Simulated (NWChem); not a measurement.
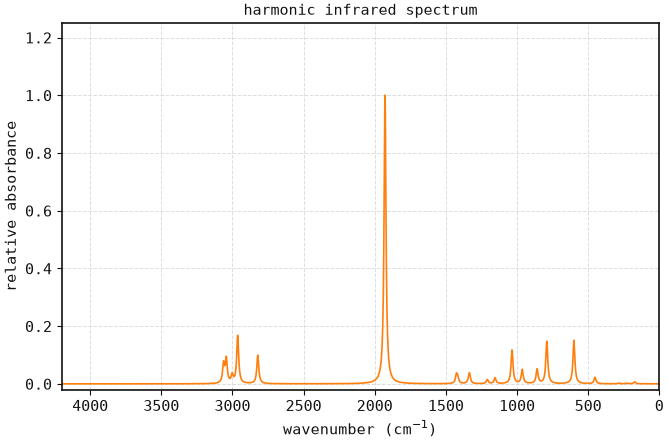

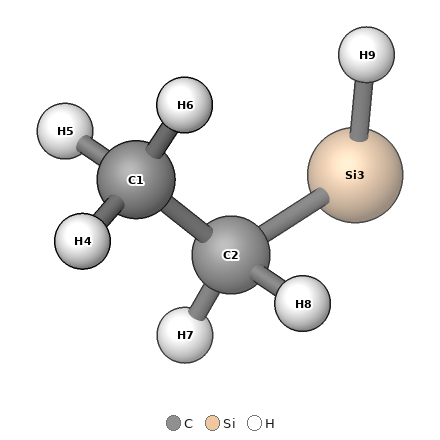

Infrared spectrum of C₂H₆Si, SMILES CC[SiH]. Unscaled harmonic wavenumbers and double-harmonic intensities, PBE/def2-SVP (dispersion D3(BJ)), NWChem, at a geometry relaxed at this level, isolated molecule. Lorentzian lines of 16 cm⁻¹ full width. Close modes add up in the curve.

Which is the highest mode?

Answer. 3062.4 cm⁻¹ (16.4 km/mol).

List the modes.

Answer.
| cm⁻¹ | km/mol |
| --- | --- |
| 172.2 | 1.6 |
| 227.0 | 0.5 |
| 283.2 | 0.6 |
| 451.9 | 5.6 |
| 600.3 | 37.8 |
| 790.7 | 36.6 |
| 859.0 | 12.5 |
| 963.3 | 12.1 |
| 1035.1 | 29.2 |
| 1154.6 | 5.1 |
| 1208.7 | 3.5 |
| 1334.6 | 9.3 |
| 1347.6 | 0.6 |
| 1417.3 | 4.8 |
| 1426.3 | 7.0 |
| 1927.8 | 252.5 |
| 2821.9 | 24.9 |
| 2963.2 | 41.9 |
| 3001.9 | 7.0 |
| 3043.2 | 21.0 |
| 3062.4 | 16.4 |

Known limits of this run: closed-shell singlet; other spin states weren't compared here; double-zeta basis.

The NWChem run behind this (9 atoms in its input) took 4.6 min (wall time) on one thread of AMD EPYC 7R43 (Zen 3). Launch command: `nwchem calc.nw > calc.out`. The host was shared, so the time is rough.
